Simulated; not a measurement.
# singlet [HO2]+: levels of theory compared

Aim: a comparison of 6 runs (HSE06/STO-3G, PBE0/STO-3G, wB97M-V/STO-3G, CCSDTQ/STO-3G, CCSD(T)/STO-3G, FCI/STO-3G) of singlet [HO2]+. 

The results are computed with an electronic-structure code.

51 further runs of the same task are left out: 16 that didn't finish, 35 set aside as unsound or not needed.

## 1. The molecule

[HO2]+ has 3 atoms, charge +1, and is taken as a singlet. As SMILES of the parent species, `[O]O`. Geometry: relaxed at GFN2-xTB. That shape belongs to the parent species and isn't relaxed for this state.

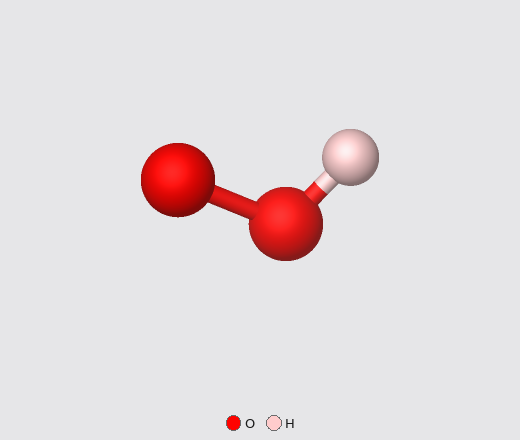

The structure, seen from a chosen angle (oxygen red, hydrogen pink).

## 2. The energy at HSE06/STO-3G (run 1)

Input file input.yaml:

```yaml
crystal:
  periodic: [false, false, false]
  atoms:
    - {symbol: O, position_ang: [-0.366460, 0.947510, -0.094170]}
    - {symbol: O, position_ang: [-0.239810, -0.346560, -0.168450]}
    - {symbol: H, position_ang: [0.606270, -0.600950, 0.262620]}
basis:
  gaussian: {orbitals: STO-3G}
total_charge: 1
hamiltonian: {xc: hse06}
accuracy: high
```

Run with:

```sh
$ dft run input.yaml --threads 1 --pin off --max-ram 2610MiB --events-out events.jsonl --progress --plain --runs-dir runs
```

The log of the run:

```text
Warning: RAYON_NUM_THREADS=1 ignored (pool sized by the plan → 1); use --threads N
Functional definition: HSE06
  name "HSE06"
  parameter a = 0.25
  parameter omega = 0.11/bohr
  exchange = pbe_x - a*pbe_x_sr(omega) + a*exact_x_sr(omega)
  correlation = pbe_c
168 factors; integrals over basis functions are off by at most 3.9e-8 eV
35 factors; integrals over basis functions are off by at most 4.7e-10 eV
mean field evaluation 1: about -4036.4775 eV, gradient 9.5e0 eV
mean field evaluation 2: about -4035.5646 eV, gradient 2.2e1 eV
mean field evaluation 4: about -4036.8197 eV, gradient 5.6e-1 eV
mean field evaluation 8: about -4036.8145 eV, gradient 2.1e-3 eV
mean field evaluation 16: about -4036.8145 eV, gradient 3.5e-9 eV
mean field -4036.81451793 eV, -148.3501972828 hartree, gradient 2.2e-8 eV, S^2 0.000000; 0 other end points of the search recorded, 0 dependent functions left out
reference -4036.81451894 eV, -148.3501973200 hartree; 8, 8 occupied and 3, 3 virtual orbitals, 168 factors
Total energy: -4036.81451894 eV, -148.3501973200 hartree
```

It took 0.52 s on 1 thread of Arm Neoverse V2, shared host.

## 3. The energy at PBE0/STO-3G (run 2)

Input file job.yaml:

```yaml
basis:
  gaussian: {orbitals: STO-3G}
crystal:
  periodic: [false, false, false]
  atoms:
    - {symbol: O, position_ang: [-0.366460, 0.947510, -0.094170]}
    - {symbol: O, position_ang: [-0.239810, -0.346560, -0.168450]}
    - {symbol: H, position_ang: [0.606270, -0.600950, 0.262620]}
total_charge: 1
hamiltonian: {xc: pbe0}
accuracy: high
```

Run with:

```sh
$ dft run job.yaml --threads 1 --pin off --max-ram 2610MiB --events-out events.jsonl --progress --plain --runs-dir runs
```

The log of the run:

```text
Warning: RAYON_NUM_THREADS=1 ignored (pool sized by the plan → 1); use --threads N
Functional definition: PBE0
  name "PBE0"
[... 1 set-up line as earlier in the session ...]
  parameter kappa = 0.804
  parameter beta = 0.06672455060314922
  exchange = (1 - a)*pbe_x(kappa = kappa, mu = beta*pi^2/3) + a*exact_x
  correlation = pbe_c(beta = beta)
168 factors; integrals over basis functions are off by at most 3.9e-8 eV
mean field evaluation 1: about -4036.5985 eV, gradient 1.0e1 eV
mean field evaluation 2: about -4035.8292 eV, gradient 2.1e1 eV
mean field evaluation 4: about -4036.9664 eV, gradient 4.4e-1 eV
mean field evaluation 8: about -4036.9597 eV, gradient 2.6e-3 eV
mean field evaluation 16: about -4036.9597 eV, gradient 3.0e-8 eV
mean field -4036.95968554 eV, -148.3555320939 hartree, gradient 4.7e-8 eV, S^2 0.000000; 0 other end points of the search recorded, 0 dependent functions left out
reference -4036.95968630 eV, -148.3555321219 hartree; 8, 8 occupied and 3, 3 virtual orbitals, 168 factors
Total energy: -4036.95968630 eV, -148.3555321219 hartree
```

Run time: 0.38 s. Hardware: 1 thread of Arm Neoverse V2, shared host.

Runs 3 to 4 aren't shown in full; the table further down has their settings and results.

## 4. The energy at CCSD(T)/STO-3G (run 5)

Changes to input.yaml since step 2:

```diff
@@ -7,5 +7,10 @@
 basis:
-  gaussian: {orbitals: STO-3G}
+  gaussian:
+    orbitals: STO-3G
 total_charge: 1
-hamiltonian: {xc: hse06}
+correlation:
+  method: ccsd_t
+  frozen_orbitals: {H: 0, O: 1}
 accuracy: high
+scf:
+  omitted_lower_state_checks: [cluster_reference, increment]
```

Run with:

```sh
$ dft run input.yaml --threads 1 --pin off --max-ram 2610MiB --events-out events.jsonl --progress --plain --runs-dir runs
```

The log of the run:

```text
Warning: RAYON_NUM_THREADS=1 ignored (pool sized by the plan → 1); use --threads N
Functional definition: HF
  name "HF"
  exchange = exact_x
  correlation = 0
these checks for a lower state are left out or cut short: cluster_reference, increment
168 factors; integrals over basis functions are off by at most 3.9e-8 eV
mean field evaluation 1: about -4021.3340 eV, gradient 1.4e1 eV
mean field evaluation 2: about -4021.4106 eV, gradient 1.4e1 eV
mean field evaluation 4: about -4022.1090 eV, gradient 2.0e0 eV
mean field evaluation 8: about -4022.1643 eV, gradient 1.4e-2 eV
mean field evaluation 16: about -4018.8249 eV, gradient 1.6e1 eV
mean field evaluation 32: about -4022.1735 eV, gradient 3.7e-4 eV
mean field -4022.16360671 eV, -147.8117862263 hartree, gradient 2.0e-8 eV, S^2 0.000000; 3 other end points of the search recorded, 0 dependent functions left out; unrestricted orbitals would lower it
2 core orbitals not correlated: weight in the atoms' cores, before any rotation towards them, 1.000 or more for the frozen orbitals, at most 0.000 for the correlated occupied ones
reference -4022.16360671 eV, -147.8117862263 hartree; 6, 6 occupied and 3, 3 virtual orbitals, 168 factors
second order -4.12849642 eV of doubles, -0.00000000 eV of singles
cycle   1  -4.10799689 eV  change    2.0e-2 eV  update   1.4e-1
cycle   2  -4.49996200 eV  change   -3.9e-1 eV  update   5.4e-2
cycle   3  -4.72110040 eV  change   -2.2e-1 eV  update   3.9e-2
cycle   4  -4.72681932 eV  change   -5.7e-3 eV  update   9.2e-3
cycle   5  -4.74547346 eV  change   -1.9e-2 eV  update   3.2e-3
cycle   6  -4.74317430 eV  change    2.3e-3 eV  update   1.8e-3
cycle   7  -4.74218260 eV  change    9.9e-4 eV  update   1.3e-3
cycle   8  -4.74509782 eV  change   -2.9e-3 eV  update   7.3e-4
cycle   9  -4.74383725 eV  change    1.3e-3 eV  update   2.9e-4
cycle  10  -4.74366448 eV  change    1.7e-4 eV  update   1.1e-4
cycle  11  -4.74367725 eV  change   -1.3e-5 eV  update   3.9e-5
cycle  12  -4.74371967 eV  change   -4.2e-5 eV  update   1.6e-5
cycle  13  -4.74370350 eV  change    1.6e-5 eV  update   5.4e-6
cycle  14  -4.74370267 eV  change    8.3e-7 eV  update   2.3e-6
cycle  15  -4.74370448 eV  change   -1.8e-6 eV  update   6.8e-7
cycle  16  -4.74370317 eV  change    1.3e-6 eV  update   3.1e-7
cycle  17  -4.74370348 eV  change   -3.1e-7 eV  update   1.3e-7
cycle  18  -4.74370354 eV  change   -5.6e-8 eV  update   4.5e-8
cycle  19  -4.74370326 eV  change    2.8e-7 eV  update   8.5e-8
cycle  20  -4.74370318 eV  change    7.8e-8 eV  update   4.0e-8
cycle  21  -4.74370318 eV  change    1.1e-9 eV  update   1.9e-8
cycle  22  -4.74370318 eV  change   -5.6e-9 eV  update   7.7e-9
cycle  23  -4.74370319 eV  change   -3.6e-9 eV  update   1.6e-9
cycle  24  -4.74370319 eV  change   -1.0e-9 eV  update  4.5e-10
cycle  25  -4.74370319 eV  change  -4.2e-10 eV  update  1.7e-10
perturbative correction -0.23932472 eV, -0.0087950213 hartree
Total energy: -4027.14663462 eV, -147.9949091244 hartree
Checks for a lower state left out: cluster_reference, increment
```

Wall time 0.14 s (1 thread of Arm Neoverse V2, shared host).

## 5. A single-point energy at FCI/STO-3G (run 6)

Input file in.yaml:

```yaml
basis:
  gaussian:
    orbitals: STO-3G
crystal:
  periodic: [false, false, false]
  atoms:
    - symbol: O
      position_ang: [-0.366460, 0.947510, -0.094170]
    - symbol: O
      position_ang: [-0.239810, -0.346560, -0.168450]
    - symbol: H
      position_ang: [0.606270, -0.600950, 0.262620]
total_charge: 1
correlation:
  method: fci
  frozen_orbitals: {H: 0, O: 1}
accuracy: high
```

Run with:

```sh
$ dft run in.yaml --threads 1 --pin off --max-ram 2610MiB --events-out events.jsonl --progress --plain --runs-dir runs
```

The log of the run:

```text
Warning: RAYON_NUM_THREADS=1 ignored (pool sized by the plan → 1); use --threads N
[... 4 set-up lines as earlier in the session ...]
168 factors; integrals over basis functions are off by at most 3.9e-8 eV
mean field evaluation 1: about -4021.3340 eV, gradient 1.4e1 eV
mean field evaluation 2: about -4021.4106 eV, gradient 1.4e1 eV
mean field evaluation 4: about -4022.1090 eV, gradient 2.0e0 eV
mean field evaluation 8: about -4022.1643 eV, gradient 1.4e-2 eV
mean field evaluation 16: about -4018.8249 eV, gradient 1.6e1 eV
mean field evaluation 32: about -4022.1735 eV, gradient 3.7e-4 eV
mean field -4022.16360671 eV, -147.8117862263 hartree, gradient 2.0e-8 eV, S^2 0.000000; 3 other end points of the search recorded, 0 dependent functions left out; unrestricted orbitals would lower it
determinant -4022.16360671 eV, -147.8117862263 hartree, with singles and doubles -4026.90908029 eV, -147.9861791636 hartree
determinant -4020.32965877 eV, -147.7443898825 hartree, with singles and doubles -4024.02608458 eV, -147.8802310254 hartree
unrestricted determinant -4023.75847982 eV, -147.8703967319 hartree, S^2 1.0158
2 core orbitals not correlated: weight in the atoms' cores, before any rotation towards them, 1.000 or more for the frozen orbitals, at most 0.000 for the correlated occupied ones
reference -4022.16360671 eV, -147.8117862263 hartree; 6, 6 occupied and 3, 3 virtual orbitals, 168 factors
state -4027.18709761 eV, -147.9963961118 hartree
Total energy: -4027.18709761 eV, -147.9963961118 hartree
```

Run time: 0.36 s. Hardware: 1 thread of Arm Neoverse V2, shared host.

## 6. The series

```tsv
run	level	frozen core orbitals	energy (Eh)	wall time
1	HSE06/STO-3G	–	-148.350197	0.52 s
2	PBE0/STO-3G	–	-148.355532	0.38 s
3	wB97M-V/STO-3G	–	-148.502703	5.7 s
4	CCSDTQ/STO-3G	2	-147.996307	3.3 s
5	CCSD(T)/STO-3G	2	-147.994909	0.14 s
6	FCI/STO-3G	2	-147.996396	0.36 s
```

## 7. Summary of results

| quantity | value |
| --- | --- |
| run 6: total energy | -147.99640 Eh |
| run 6: correlation energy (2 core orbitals frozen) | -184.6 mEh |

In words: Against full CI in this basis: CCSDTQ +0.1 mEh; CCSD(T) +1.5 mEh. Totals of different functionals can't be ranked against each other. In run 5 the T1 diagnostic is large, so a single reference may not serve. In runs 4, 5 the log says that unrestricted orbitals would lower the reference, so the values rest on an unstable closed-shell determinant (other closed-shell runs at this shape may share the fault). In runs 1, 2, 3, 4, 5, 6 the basis is minimal, so the values are rough. All runs together took 10 s, the longest 5.7 s.
